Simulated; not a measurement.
# Layer-resolved density of states of C/W(100)

The density of states of C/W(100), projected onto the atoms of each layer (PBE, 5 × 5 k-points in the plane). Symbols along the top name the layers, the dashed line is the Fermi level. The brightest or darkest 1 % of values share one colour.

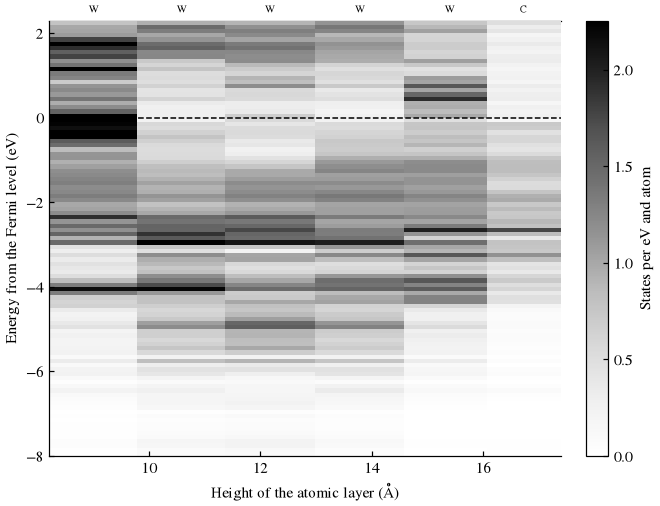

Within 1 eV of the Fermi level the W layer at 9.0 Å has the most states, 1.57 per eV and atom, and the C layer at 16.7 Å the fewest, 0.40. There is one C atom to 20.0 Å² of surface. C sits on the upper face alone, at bridge sites; whether it would rather sit elsewhere isn't told here. The lower face is bare. Only some of the empty bands were computed, so the map stops below the last of them and may lack states near its top. Spin–orbit coupling is left out.

Measured cost: 8.3 min on 4 threads of Arm Neoverse V1, shared host (relaxation of atoms and DOS, PBE, W10C, 22 atoms, k-mesh 5×5×1, cutoff 420 eV).
